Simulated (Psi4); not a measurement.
GeHCl₃ (charge +1): single-point calculation

GeHCl₃, charge +1, multiplicity 2, computed with BHLYP/cc-pVDZ, UKS (Psi4 1.11).

The run did not end well. The geometry is that of the parent species in another charge or spin state. The geometry comes from this level: PBE0-D4/def2-TZVP.

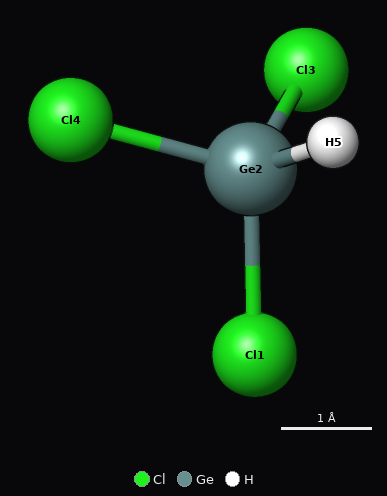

Figure 1. The structure as given in the input (ball-and-stick view, seen at a tilt; atoms are numbered from 1 in the order of the input). Sticks mark near contacts. Bond lengths as drawn: Cl–Ge 2.13 Å and Ge–H 1.52 Å.

### What the run reported

- outcome: stopped at the time limit
- hardware: 1 thread of Intel Xeon @ 2.50GHz (Skylake/Cascade Lake), 12 GiB of memory available, shared host
- wall time: 2.4 min
- peak memory: 1.2 GiB

The run was cut off by its time limit, so the output is incomplete.

### The input (calc.inp)
```
memory 1.6 GB

molecule molecule1 {
  1 2
  Cl    -1.177700    -0.012800     1.700700
  Ge     0.102400     0.090600     0.006200
  Cl     1.117900    -1.767600    -0.185300
  Cl    -1.095100     0.385600    -1.725800
  H      1.102600     1.230700     0.163000
  symmetry c1
}

set globals {
  basis cc-pVDZ
  reference uks
  puream true
  e_convergence 1e-09
  d_convergence 1e-08
  scf_type pk
  dft_radial_points 99
  dft_spherical_points 590
  maxiter 100
}

energy_value, wavefunction = energy('bhhlyp', return_wfn=True)
oeprop(wavefunction, 'QUADRUPOLE', 'MULLIKEN_CHARGES', 'WIBERG_LOWDIN_INDICES', title='BHHLYP')
print_variables()
```

Command:
```bash
psi4 -i calc.inp -o calc.out -n 1
```

### Output
```
Psi4 1.11 release

   => Loading Basis Set <=

    Name: CC-PVDZ
    Role: ORBITAL
    Keyword: BASIS

         ---------------------------------------------------------
                                   SCF
                              UKS Reference
                        1 Threads,   1525 MiB Core
         ---------------------------------------------------------

  ==> Geometry <==

    Molecular point group: c1
    Full point group: C1

    Geometry (in Angstrom), charge = 1, multiplicity = 2:

       Center              X                  Y                   Z               Mass
    ------------   -----------------  -----------------  -----------------  -----------------
         CL          -1.001401322857     0.214279486159     1.738150100472    34.968852682000
         GE           0.278698677143     0.317679486159     0.043650100472    73.921177761000
         CL           1.294198677143    -1.540520513841    -0.147849899528    34.968852682000
         CL          -0.918801322857     0.612679486159    -1.688349899528    34.968852682000
         H            1.278898677143     1.457779486159     0.200450100472     1.007825032230

  Running in c1 symmetry.

  Rotational constants: A =      0.07144  B =      0.07144  C =      0.04049 [cm^-1]
  Rotational constants: A =   2141.81142  B =   2141.68660  C =   1213.81869 [MHz]
  Nuclear repulsion =  559.185580250140447

  Charge       = 1
  Multiplicity = 2
  Electrons    = 83
  Nalpha       = 42
  Nbeta        = 41

  ==> Algorithm <==

  SCF Algorithm Type is PK.
  DIIS enabled.
  MOM disabled.
  Fractional occupation disabled.
  Guess Type is SAD.
  Energy threshold   = 1.00e-09
  Density threshold  = 1.00e-08
  Integral threshold = 1.00e-12

  ==> Primary Basis <==

  Basis Set: CC-PVDZ
    Blend: CC-PVDZ
    Number of shells: 38
    Number of basis functions: 86
    Number of Cartesian functions: 91
    Spherical Harmonics?: true
    Max angular momentum: 2

  ==> DFT Potential <==

   => LibXC <=

    Version 7.1.2

   => Composite Functional: BHANDHLYP <=

    BHandHLYP Hyb-GGA Exchange-Correlation Functional

    Defined through Gaussian implementation.

    Deriv               =              1
    GGA                 =           TRUE
    Meta                =          FALSE

    Exchange Hybrid     =           TRUE
    MP2 Hybrid          =          FALSE

   => Exchange Functionals <=

    0.5000         Becke 88

   => Exact (HF) Exchange <=

    0.5000               HF

   => Correlation Functionals <=

    1.0000   Lee, Yang & Parr

   => LibXC Density Thresholds  <==

    XC_HYB_GGA_XC_BHANDHLYP:  1.00E-15

   => Molecular Quadrature <=

    Radial Scheme          =       TREUTLER
    Pruning Scheme         =           NONE
    Nuclear Scheme         =       TREUTLER

    Blocking Scheme        =         OCTREE
    BS radius alpha        =              1
    Pruning alpha          =              1
    Radial Points          =             99
    Spherical Points       =            590
    Total Points           =         271318
    Total Blocks           =           2063
    Max Points             =            256
    Max Functions          =             86
    Weights Tolerance      =       1.00E-15

  ==> Integral Setup <==

  Using in-core PK algorithm.
   Calculation information:
      Number of atoms:                   5
      Number of AO shells:              38
      Number of primitives:            245
      Number of atomic orbitals:        91
      Number of basis functions:        86

      Integral cutoff                 1.00e-12
      Number of threads:                 1

  Performing in-core PK
  Using 13998822 doubles for integral storage.
  We computed 259674 shell quartets total.
  Whereas there are 274911 unique shell quartets.

  ==> DiskJK: Disk-Based J/K Matrices <==

    J tasked:                  Yes
    K tasked:                  Yes
    wK tasked:                  No
    Memory [MiB]:              540
    Schwarz Cutoff:          1E-12

  Cached 100.0% of DFT collocation blocks in 0.589 [GiB].

  Minimum eigenvalue in the overlap matrix is 1.4051079517E-02.
  Reciprocal condition number of the overlap matrix is 4.1129074748E-03.
    Using symmetric orthogonalization.

  ==> Pre-Iterations <==

  SCF Guess: Superposition of Atomic Densities via on-the-fly atomic UHF (no occupation information).

   -------------------------
    Irrep   Nso     Nmo
   -------------------------
     A         86      86
   -------------------------
    Total      86      86
   -------------------------

  ==> Iterations <==

                        Total Energy        Delta E     RMS |[F,P]|

   @UKS iter SAD: -3454.60281507665195   -3.45460e+03   0.00000e+00
   @UKS iter   1: -3457.36415499493842   -2.76134e+00   1.22615e-02 ADIIS/DIIS
```
